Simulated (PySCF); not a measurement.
# FeO4 (-4): ligand-field states, spin distribution

What do calculations give for the ligand-field states, spin distribution of FeO4 (-4)?

Computed with PySCF 2.14.0 and routines of our own; the level stands in each step. Atoms count from 0.

## Step 1: The system as given

5 atoms, charge -4, states of the metal's open shell are computed; geometry from: model start, shaken.

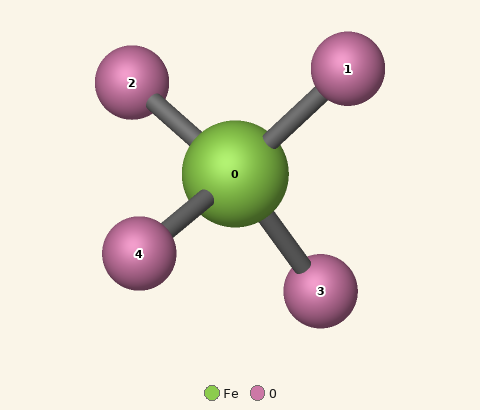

The starting geometry (iron green, oxygen pink); sticks join atoms by distance alone.

## Step 2: Relaxing the molecule at PBE0-D3(BJ)/def2-TZVP

Job settings and geometry (Å):

```
{"job": {"xc": "PBE0", "basis": "def2-TZVP", "d3": "d3bj", "grid": 1, "maxiter": 45, "solvent": "water", "kind": "geom"}, "charge": -4, "metal": "Fe", "open_shell": "d4"}
Fe     0.000020     0.004480    -0.004110
O      1.040310     1.046840     1.038790
O     -1.052760    -1.033560     1.046280
O     -1.062970     1.061010    -1.048310
O      1.055250    -1.067620    -1.054100
```

Started as:

```bash
$ OMP_NUM_THREADS=1 python lf_run.py task.json out
```

One launch serves the whole session: the jobs run in the order shown.

What it wrote:

```text
step   0  E = -1564.54470738  max force = 0.011695
step   1  E = -1564.54795279  max force = 0.009376
step   2  E = -1564.54866540  max force = 0.002939
step   3  E = -1564.54914872  max force = 0.005031
step   4  E = -1564.53101266  max force = 0.084104
step   5  E = -1564.54749363  max force = 0.044115
step   6  E = -1564.54994474  max force = 0.027009
step   7  E = -1564.55025843  max force = 0.019586
step   8  E = -1564.55051569  max force = 0.016780
step   9  E = -1564.55106078  max force = 0.011079
step  10  E = -1564.55224010  max force = 0.005510
step  11  E = -1564.55246860  max force = 0.001380
step  12  E = -1564.53021568  max force = 0.079315
step  13  E = -1564.54748457  max force = 0.035740
step  14  E = -1564.55195490  max force = 0.017878
step  15  E = -1564.55274733  max force = 0.005833
step  16  E = -1564.55281958  max force = 0.004367
step  17  E = -1564.55297187  max force = 0.001973
step  18  E = -1564.55301156  max force = 0.001626
step  19  E = -1564.55308015  max force = 0.000813
step  20  E = -1564.55308724  max force = 0.000439
step  21  E = -1564.55309073  max force = 0.000224
optimisation converged
```

It took 8.4 min on 1 thread of Arm Neoverse V2, shared host; peak memory 0.93 GiB.

Along the way: (the energy doesn't fall at every step)

```
step  energy from step 0 (eV)  largest force component (eV/Å)
   0                   0.0000                          0.6014
   1                  -0.0883                          0.4821
   2                  -0.1077                          0.1511
   3                  -0.1209                          0.2587
   4                   0.3727                          4.3248
   5                  -0.0758                          2.2685
   6                  -0.1425                          1.3889
   7                  -0.1511                          1.0072
   8                  -0.1581                          0.8629
   9                  -0.1729                          0.5697
  10                  -0.2050                          0.2833
  11                  -0.2112                          0.0710
  12                   0.3943                          4.0785
  13                  -0.0756                          1.8378
  14                  -0.1972                          0.9193
  15                  -0.2188                          0.2999
  16                  -0.2207                          0.2246
  17                  -0.2249                          0.1015
  18                  -0.2260                          0.0836
  19                  -0.2278                          0.0418
  20                  -0.2280                          0.0226
  21                  -0.2281                          0.0115
```

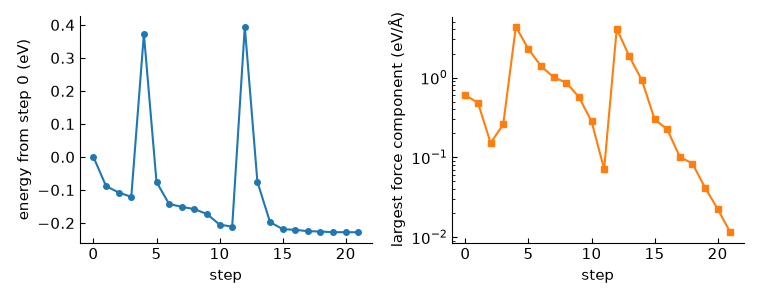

Energy and force, step by step.

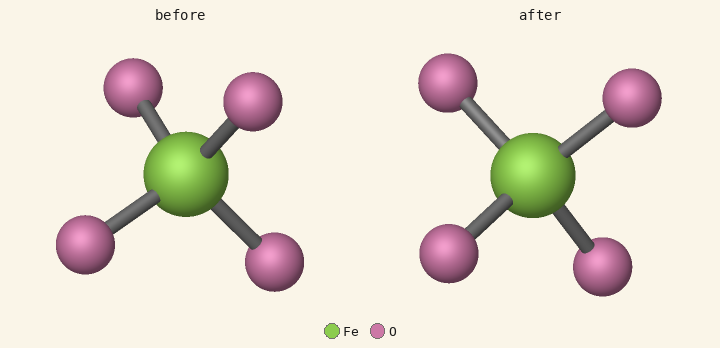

The geometry before (left) and after (right).

Distances of close pairs at the start and the end, largest changes first:

```
  bond  before (Å)  after (Å)  change (Å)
Fe0–O4       1.834      1.813      -0.022
Fe0–O3       1.827      1.809      -0.017
Fe0–O1       1.805      1.809      +0.004
Fe0–O2       1.814      1.810      -0.004
```

The final coordinates are the input of the step that follows.

```
                         at the end point                value
  point group (found at 0.08 Å tolerance)                  D2d
rotational constants (GHz, main isotopes)  3.945, 3.929, 3.110
                                     ⟨S²⟩                6.099
```

## Step 3: Ligand-field states: state-averaged CASSCF in water

Job settings and geometry (Å):

```
{"job": {"kind": "lf", "basis": {"metal": "x2c-TZVPall", "ligand": "x2c-SVPall"}, "nevpt": true, "solvent": "water"}, "charge": -4, "metal": "Fe", "open_shell": "d4"}
Fe     0.000000     0.000000     0.000000
O      0.858252     1.126913     1.126913
O      0.858252    -1.126913    -1.126913
O     -0.858252    -1.126913     1.126913
O     -0.858252     1.126913    -1.126913
```

Level: state-averaged CASSCF of the metal d shell, SC-NEVPT2 on the averaged canonical orbitals, state-interaction spin-orbit coupling.

What it wrote:

```text
basis functions 104, electrons 62, active (4e, 5o)
stage 1: DIIS on the effective Fock matrix, level shift 0.30
cycle   1  E = -1556.9961569748  dE = -1.557e+03  max|g| = 6.261e+00
cycle   2  E = -1568.1756015678  dE = -1.118e+01  max|g| = 1.580e+00
cycle   3  E = -1570.4844513980  dE = -2.309e+00  max|g| = 5.516e-01
cycle   4  E = -1567.5921103645  dE =  2.892e+00  max|g| = 1.601e+00
cycle   5  E = -1564.7813551400  dE =  2.811e+00  max|g| = 2.519e+00
cycle   6  E = -1563.3687966621  dE =  1.413e+00  max|g| = 3.167e+00
cycle   7  E = -1563.7836279234  dE = -4.148e-01  max|g| = 2.993e+00
cycle   8  E = -1566.7418172851  dE = -2.958e+00  max|g| = 2.180e+00
cycle   9  E = -1568.6622072445  dE = -1.920e+00  max|g| = 1.652e+00
cycle  10  E = -1569.9649167347  dE = -1.303e+00  max|g| = 8.160e-01
cycle  11  E = -1570.5977221818  dE = -6.328e-01  max|g| = 2.088e-01
cycle  12  E = -1570.4368015089  dE =  1.609e-01  max|g| = 4.253e-01
cycle  13  E = -1570.3829664641  dE =  5.384e-02  max|g| = 4.202e-01
cycle  14  E = -1570.3642372298  dE =  1.873e-02  max|g| = 3.925e-01
cycle  15  E = -1570.4044548423  dE = -4.022e-02  max|g| = 3.610e-01
stage 2: quasi-Newton rotations from the point of smallest gradient
cycle  18  E = -1570.6178447202  dE = -2.012e-02  max|g| = 7.675e-02
cycle  19  E = -1570.6297061562  dE = -1.186e-02  max|g| = 4.501e-02
cycle  20  E = -1570.6321505249  dE = -2.444e-03  max|g| = 4.171e-02
cycle  21  E = -1570.6331403101  dE = -9.898e-04  max|g| = 3.737e-03
cycle  22  E = -1570.6332023602  dE = -6.205e-05  max|g| = 1.577e-03
cycle  23  E = -1570.6332183999  dE = -1.604e-05  max|g| = 6.256e-04
cycle  24  E = -1570.6332199322  dE = -1.532e-06  max|g| = 3.056e-04
cycle  25  E = -1570.6332201370  dE = -2.048e-07  max|g| = 1.127e-04
cycle  26  E = -1570.6332201643  dE = -2.735e-08  max|g| = 2.742e-05
cycle  27  E = -1570.6332201670  dE = -2.691e-09  max|g| = 8.227e-06
converged average energy = -1570.6332201670

 mult deg   label        CASSCF/cm-1   NEVPT2/cm-1
   5   1   5B2                 0.0           0.0
   1   1   1A1             19374.7        3522.0
   3   2   3E              15627.3        8396.2
   5   2   5E               8217.0       10362.8
   3   2   3E              19262.2       12741.1
   1   2   1E              23783.1       15739.1
   3   1   3A2             21307.7       17358.4
   3   1   3A2             20195.7       17750.5
   3   1   3B2             19442.0       18274.0
   3   1   3A1             21298.2       19538.5
   3   1   3B2             24993.9       22071.9
   3   1   3A2             26047.2       23717.5
   1   1   1A2             29240.6       23810.9
   5   1   5B1             16405.4       24175.8
   5   1   5A1             18318.0       25758.4
   3   1   3B1             27335.0       26186.8
   1   1   1B2             28309.6       26594.2
   1   2   1E              31764.6       27021.0
   1   1   1A1             30390.4       27447.9
   3   2   3E              27200.1       27752.4
   1   1   1B1             31754.3       28780.0
   3   1   3B2             32133.9       28819.2
   3   2   3E              28955.7       29318.1
   3   2   3E              29039.9       30376.0
   3   2   3E              31516.3       31900.5
   1   1   1B2             37619.9       33785.0
   1   1   1A2             36105.6       33979.9
   1   1   1B1             37049.7       35486.7
   1   2   1E              38699.3       36050.4
   3   2   3E              37557.9       37143.8
   1   2   1E              37180.3       37499.0
   3   1   3A2             34441.4       38529.5
   3   1   3B1             34989.4       39041.3
   1   1   1A1             39641.4       39187.6
   3   1   3B2             39625.0       40020.6
   1   1   1B2             42583.6       40691.2
   3   1   3A2             42785.2       40781.6
   3   1   3B1             38026.7       41031.5
   3   2   3E              39889.2       41052.0
   3   1   3A1             37607.7       42166.8
   3   1   3A1             40445.9       42515.1
   1   2   1E              42526.3       43054.5
   1   1   1B2             46285.3       44484.3
   3   1   3B1             46277.4       45482.9
   1   2   1E              46742.0       45533.4
   1   1   1A1             46712.9       45976.4
   3   1   3A1             46207.6       46235.3
   1   1   1A1             44792.2       47517.2
   1   1   1B1             45545.3       47616.9
   3   2   3E              44390.3       48751.0
   1   1   1B1             49565.1       49196.1
   1   1   1A1             51194.6       50196.9
   1   1   1A2             52105.3       50243.6
   3   1   3B1             58542.1       50390.3
   3   2   3E              57718.0       50820.5
   1   1   1B2             56845.1       51327.5
   1   2   1E              54953.4       51773.1
   1   1   1B1             56671.3       54457.9
   3   1   3B2             61225.4       54646.2
   3   1   3A2             59000.5       55959.7

spin-orbit levels / cm-1
      0.00  x1  5B2 1.00
      0.54  x1  5B2 1.00
     19.79  x2  5B2 1.00
     26.24  x1  5B2 1.00
   3457.61  x1  1A1 0.98
   8389.98  x1  3E 0.99
   8405.45  x1  3E 0.98
   8405.48  x1  3E 0.98
   8412.07  x1  3E 0.99
   8422.61  x1  3E 0.98
   8473.71  x1  3E 0.95
  10204.30  x2  5E 0.99
  10284.70  x1  5E 0.96
  10319.87  x1  5E 0.97
  10380.20  x1  5E 0.96
  10380.64  x1  5E 0.96
  10453.42  x1  5E 0.97
  10462.61  x1  5E 0.97
  10553.85  x2  5E 1.00
  12790.06  x2  3E 0.97
  12803.60  x1  3E 0.98
  12805.75  x1  3E 0.98
  12807.84  x1  3E 0.98
  12809.11  x1  3E 0.98
  15679.55  x1  1E 0.94
  15679.58  x1  1E 0.94
  17427.53  x1  3A2 0.99
  17471.87  x2  3A2 0.97
  17795.17  x1  3A2 0.99
  17801.54  x2  3A2 0.99
```

Run time: 8.1 s. Hardware: 1 thread of Arm Neoverse V2, shared host; peak memory 0.46 GiB.

Warnings kept with the result: strongly covalent, metal-shell active space is small for this complex.

In short:

```
             quantity     value
spin-orbit constant ζ  387 cm⁻¹
```

Powder susceptibility:

```
T (K)  χT (cm³ K/mol)  μ(eff)
    2           2.068    4.07
    5           2.297    4.29
   10           2.575    4.54
   20           2.815    4.74
   30           2.889    4.81
   50           2.933    4.84
   75           2.949    4.86
  100           2.955    4.86
  150           2.961    4.87
  200           2.963    4.87
  250           2.965    4.87
  300           2.967    4.87
```

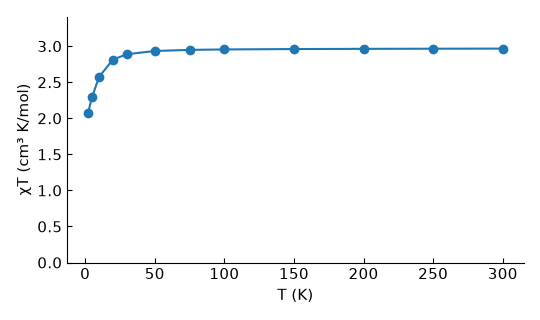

χT against temperature.

The fields below are evaluated on a grid from the run's orbitals.

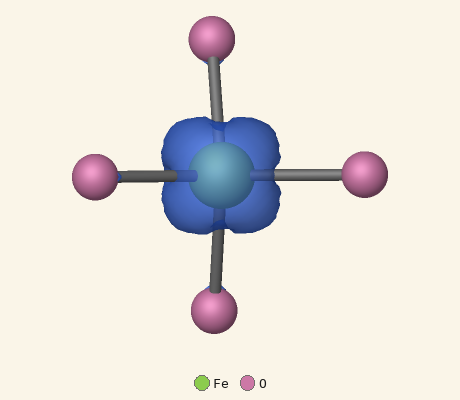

Spin density at ±0.3 e/Å³ (alpha excess blue, beta excess red).

In these pictures sticks join atoms by distance alone, so bonds to metals can be missing or extra.

## Step 4: Spin distribution: unrestricted DFT, spin states

Job settings and geometry (Å):

```
{"job": {"kind": "spin", "xc": "BP86"}, "charge": -4, "metal": "Fe", "open_shell": "d4"}
Fe     0.000000     0.000000     0.000000
O      0.858252     1.126913     1.126913
O      0.858252    -1.126913    -1.126913
O     -0.858252    -1.126913     1.126913
O     -0.858252     1.126913    -1.126913
```

With the program's defaults for keys left out, this is: unrestricted DFT energies of the spin multiplicities at one geometry, beside CASSCF and NEVPT2 of the metal shell.

What it wrote:

```text
multiplicity 5
final grid: 58088 points
cycle   1  E = -1571.1478558307  dE =  2.853e+00  |g| = 3.447e+00  |ddm| = 1.580e+00
cycle   2  E = -1555.5883033677  dE =  1.556e+01  |g| = 6.738e+00  |ddm| = 9.150e+00
cycle   3  E = -1574.1100560803  dE = -1.852e+01  |g| = 2.389e-01  |ddm| = 8.942e+00
cycle   4  E = -1574.0829116413  dE =  2.714e-02  |g| = 3.844e-01  |ddm| = 3.669e-01
cycle   5  E = -1574.1280292401  dE = -4.512e-02  |g| = 1.195e-01  |ddm| = 1.916e-01
cycle   6  E = -1574.1304212349  dE = -2.392e-03  |g| = 8.210e-02  |ddm| = 1.541e-01
cycle   7  E = -1574.1326279644  dE = -2.207e-03  |g| = 6.977e-03  |ddm| = 6.186e-02
cycle   8  E = -1574.1325793247  dE =  4.864e-05  |g| = 1.327e-02  |ddm| = 1.546e-02
cycle   9  E = -1574.1326587815  dE = -7.946e-05  |g| = 8.524e-04  |ddm| = 1.160e-02
cycle  10  E = -1574.1326592018  dE = -4.204e-07  |g| = 2.378e-04  |ddm| = 1.338e-03
converged SCF energy = -1574.1326592018
multiplicity 3
final grid: 58088 points
cycle   1  E = -1571.6839265794  dE =  2.273e+00  |g| = 3.086e+00  |ddm| = 1.750e+00
cycle   2  E = -1556.6480846958  dE =  1.504e+01  |g| = 6.146e+00  |ddm| = 9.204e+00
cycle   3  E = -1572.3764627963  dE = -1.573e+01  |g| = 2.550e+00  |ddm| = 9.204e+00
cycle   4  E = -1571.5685889195  dE =  8.079e-01  |g| = 2.284e+00  |ddm| = 5.766e+00
cycle   5  E = -1570.1801148181  dE =  1.388e+00  |g| = 3.604e+00  |ddm| = 5.946e+00
cycle   6  E = -1569.3939468099  dE =  7.862e-01  |g| = 3.938e+00  |ddm| = 1.730e-01
cycle   7  E = -1569.8339690969  dE = -4.400e-01  |g| = 3.749e+00  |ddm| = 2.934e-01
cycle   8  E = -1569.9515628019  dE = -1.176e-01  |g| = 3.740e+00  |ddm| = 1.634e-01
cycle   9  E = -1573.3530281188  dE = -3.401e+00  |g| = 1.483e+00  |ddm| = 1.073e+00
cycle  10  E = -1574.0116448671  dE = -6.586e-01  |g| = 5.560e-01  |ddm| = 1.289e+00
cycle  11  E = -1573.9922190203  dE =  1.943e-02  |g| = 6.486e-01  |ddm| = 2.311e+00
cycle  12  E = -1574.0890570060  dE = -9.684e-02  |g| = 2.710e-01  |ddm| = 1.674e+00
cycle  13  E = -1574.0877677405  dE =  1.289e-03  |g| = 2.790e-01  |ddm| = 1.423e+00
cycle  14  E = -1574.1093933777  dE = -2.163e-02  |g| = 4.676e-02  |ddm| = 8.251e-01
cycle  15  E = -1574.1094151502  dE = -2.177e-05  |g| = 5.254e-02  |ddm| = 3.177e-01
cycle  16  E = -1574.1103859977  dE = -9.708e-04  |g| = 1.157e-02  |ddm| = 1.924e-01
cycle  17  E = -1574.1104601192  dE = -7.412e-05  |g| = 9.985e-03  |ddm| = 4.923e-02
cycle  18  E = -1574.1104883492  dE = -2.823e-05  |g| = 1.017e-02  |ddm| = 2.340e-02
cycle  19  E = -1574.1105124144  dE = -2.407e-05  |g| = 1.087e-02  |ddm| = 2.404e-02
cycle  20  E = -1574.1104979984  dE =  1.442e-05  |g| = 1.298e-02  |ddm| = 1.063e-02
cycle  21  E = -1574.1102691573  dE =  2.288e-04  |g| = 8.637e-03  |ddm| = 2.927e-01
cycle  22  E = -1574.1100960063  dE =  1.732e-04  |g| = 2.333e-02  |ddm| = 2.843e-01
cycle  23  E = -1574.1101134940  dE = -1.749e-05  |g| = 2.234e-02  |ddm| = 4.937e-03
cycle  24  E = -1574.1102573404  dE = -1.438e-04  |g| = 8.491e-03  |ddm| = 2.331e-01
cycle  25  E = -1574.1102767448  dE = -1.940e-05  |g| = 5.404e-03  |ddm| = 1.323e-02
cycle  26  E = -1574.1102699919  dE =  6.753e-06  |g| = 6.043e-03  |ddm| = 6.367e-02
cycle  27  E = -1574.1102822101  dE = -1.222e-05  |g| = 2.487e-03  |ddm| = 1.980e-02
cycle  28  E = -1574.1102841347  dE = -1.925e-06  |g| = 1.408e-03  |ddm| = 3.584e-03
cycle  29  E = -1574.1102847668  dE = -6.321e-07  |g| = 6.116e-04  |ddm| = 3.315e-03
converged SCF energy = -1574.1102847668
multiplicity 1
final grid: 58088 points
cycle   1  E = -1573.3699472594  dE =  6.072e-01  |g| = 1.748e+00  |ddm| = 1.038e+00
cycle   2  E = -1561.2573884884  dE =  1.211e+01  |g| = 4.672e+00  |ddm| = 8.791e+00
cycle   3  E = -1571.6685277449  dE = -1.041e+01  |g| = 3.249e+00  |ddm| = 8.871e+00
cycle   4  E = -1574.0704068121  dE = -2.402e+00  |g| = 4.506e-01  |ddm| = 1.044e+00
cycle   5  E = -1573.9146342894  dE =  1.558e-01  |g| = 8.568e-01  |ddm| = 3.233e-01
cycle   6  E = -1573.9300143280  dE = -1.538e-02  |g| = 8.482e-01  |ddm| = 2.696e-01
cycle   7  E = -1574.0814750075  dE = -1.515e-01  |g| = 3.213e-01  |ddm| = 3.486e-01
cycle   8  E = -1574.0990308779  dE = -1.756e-02  |g| = 1.622e-01  |ddm| = 2.789e-01
cycle   9  E = -1574.1047478463  dE = -5.717e-03  |g| = 1.339e-01  |ddm| = 2.175e-01
cycle  10  E = -1574.1093675054  dE = -4.620e-03  |g| = 4.525e-03  |ddm| = 1.729e-01
cycle  11  E = -1574.1093749551  dE = -7.450e-06  |g| = 1.212e-03  |ddm| = 1.381e-02
cycle  12  E = -1574.1093753486  dE = -3.935e-07  |g| = 2.440e-04  |ddm| = 1.711e-03
converged SCF energy = -1574.1093753486
```

Run time: 20 s. Hardware: 1 thread of Arm Neoverse V2, shared host; peak memory 0.46 GiB.

## Step 5: Spin distribution: unrestricted DFT, spin states

Settings changed since step 4:

```diff
@@ -1,2 +1,2 @@
-{"job": {"kind": "spin", "xc": "BP86"}, "charge": -4, "metal": "Fe", "open_shell": "d4"}
+{"job": {"kind": "spin", "xc": "TPSSh"}, "charge": -4, "metal": "Fe", "open_shell": "d4"}
 Fe     0.000000     0.000000     0.000000
```

Method: unrestricted DFT energies of the spin multiplicities at one geometry, beside CASSCF and NEVPT2 of the metal shell.

What it wrote:

```text
multiplicity 5
final grid: 58088 points
cycle   1  E = -1572.9996005335  dE =  7.804e-01  |g| = 1.917e+00  |ddm| = 9.376e-01
cycle   2  E = -1561.2698618931  dE =  1.173e+01  |g| = 4.678e+00  |ddm| = 8.233e+00
cycle   3  E = -1570.9217417211  dE = -9.652e+00  |g| = 3.500e+00  |ddm| = 8.325e+00
cycle   4  E = -1572.9734287378  dE = -2.052e+00  |g| = 1.975e+00  |ddm| = 5.578e-01
cycle   5  E = -1572.9168538583  dE =  5.657e-02  |g| = 2.006e+00  |ddm| = 1.591e-01
cycle   6  E = -1572.9367320791  dE = -1.988e-02  |g| = 1.980e+00  |ddm| = 4.864e-02
cycle   7  E = -1572.6895584079  dE =  2.472e-01  |g| = 2.217e+00  |ddm| = 2.976e-01
cycle   8  E = -1572.7326664350  dE = -4.311e-02  |g| = 2.184e+00  |ddm| = 8.638e-02
cycle   9  E = -1573.1690011589  dE = -4.363e-01  |g| = 1.685e+00  |ddm| = 2.912e-01
cycle  10  E = -1573.7391328330  dE = -5.701e-01  |g| = 7.351e-01  |ddm| = 3.757e-01
cycle  11  E = -1573.8569130834  dE = -1.178e-01  |g| = 2.556e-01  |ddm| = 3.574e-01
cycle  12  E = -1573.8742256421  dE = -1.731e-02  |g| = 1.636e-02  |ddm| = 1.077e-01
cycle  13  E = -1573.8743557424  dE = -1.301e-04  |g| = 8.108e-03  |ddm| = 1.998e-02
cycle  14  E = -1573.8743813170  dE = -2.557e-05  |g| = 5.362e-03  |ddm| = 1.006e-02
cycle  15  E = -1573.8743911167  dE = -9.800e-06  |g| = 2.518e-03  |ddm| = 5.335e-03
cycle  16  E = -1573.8743942243  dE = -3.108e-06  |g| = 3.998e-04  |ddm| = 2.855e-03
cycle  17  E = -1573.8743943194  dE = -9.517e-08  |g| = 3.045e-04  |ddm| = 7.007e-04
converged SCF energy = -1573.8743943194
multiplicity 3
final grid: 58088 points
cycle   1  E = -1573.1881020864  dE =  5.438e-01  |g| = 1.634e+00  |ddm| = 9.238e-01
cycle   2  E = -1561.9199663536  dE =  1.127e+01  |g| = 4.463e+00  |ddm| = 8.733e+00
cycle   3  E = -1570.7799733336  dE = -8.860e+00  |g| = 3.537e+00  |ddm| = 8.823e+00
cycle   4  E = -1568.3291132072  dE =  2.451e+00  |g| = 4.396e+00  |ddm| = 9.314e-01
cycle   5  E = -1572.8785469793  dE = -4.549e+00  |g| = 1.947e+00  |ddm| = 1.160e+00
cycle   6  E = -1573.0805874339  dE = -2.020e-01  |g| = 1.785e+00  |ddm| = 7.923e-01
cycle   7  E = -1573.4145272509  dE = -3.339e-01  |g| = 1.325e+00  |ddm| = 2.176e-01
cycle   8  E = -1573.5901572595  dE = -1.756e-01  |g| = 9.804e-01  |ddm| = 4.388e-01
cycle   9  E = -1573.7693104149  dE = -1.792e-01  |g| = 5.212e-01  |ddm| = 2.912e-01
cycle  10  E = -1573.8386355611  dE = -6.933e-02  |g| = 7.253e-02  |ddm| = 3.673e-01
cycle  11  E = -1573.8412443834  dE = -2.609e-03  |g| = 1.932e-02  |ddm| = 7.812e-02
cycle  12  E = -1573.8415524216  dE = -3.080e-04  |g| = 1.384e-02  |ddm| = 3.950e-02
cycle  13  E = -1573.8417225412  dE = -1.701e-04  |g| = 2.582e-03  |ddm| = 3.407e-02
cycle  14  E = -1573.8417686430  dE = -4.610e-05  |g| = 2.017e-03  |ddm| = 1.919e-02
cycle  15  E = -1573.8418207642  dE = -5.212e-05  |g| = 2.119e-03  |ddm| = 2.709e-02
cycle  16  E = -1573.8418503433  dE = -2.958e-05  |g| = 2.651e-03  |ddm| = 2.104e-02
cycle  17  E = -1573.8418791345  dE = -2.879e-05  |g| = 1.099e-03  |ddm| = 2.675e-02
cycle  18  E = -1573.8418887383  dE = -9.604e-06  |g| = 8.257e-04  |ddm| = 1.633e-02
cycle  19  E = -1573.8418922016  dE = -3.463e-06  |g| = 4.989e-04  |ddm| = 9.689e-03
cycle  20  E = -1573.8418927807  dE = -5.791e-07  |g| = 4.493e-04  |ddm| = 2.361e-03
converged SCF energy = -1573.8418927807
multiplicity 1
final grid: 58088 points
cycle   1  E = -1573.6933925764  dE =  6.011e-02  |g| = 7.580e-01  |ddm| = 6.652e-01
cycle   2  E = -1564.4639844571  dE =  9.229e+00  |g| = 3.972e+00  |ddm| = 8.274e+00
cycle   3  E = -1573.3645216231  dE = -8.901e+00  |g| = 1.429e+00  |ddm| = 8.312e+00
cycle   4  E = -1573.8364235660  dE = -4.719e-01  |g| = 1.117e-01  |ddm| = 5.678e-01
cycle   5  E = -1573.8396614112  dE = -3.238e-03  |g| = 6.253e-02  |ddm| = 1.025e-01
cycle   6  E = -1573.8409596927  dE = -1.298e-03  |g| = 2.004e-02  |ddm| = 4.226e-02
cycle   7  E = -1573.8410814839  dE = -1.218e-04  |g| = 3.532e-03  |ddm| = 2.022e-02
cycle   8  E = -1573.8410829398  dE = -1.456e-06  |g| = 2.508e-03  |ddm| = 5.417e-03
cycle   9  E = -1573.8410853381  dE = -2.398e-06  |g| = 1.234e-03  |ddm| = 3.074e-03
cycle  10  E = -1573.8410857212  dE = -3.830e-07  |g| = 2.489e-04  |ddm| = 4.037e-04
converged SCF energy = -1573.8410857212
```

Run time: 40 s. Hardware: 1 thread of Arm Neoverse V2, shared host; peak memory 0.47 GiB.

[end of part 1 of 3]
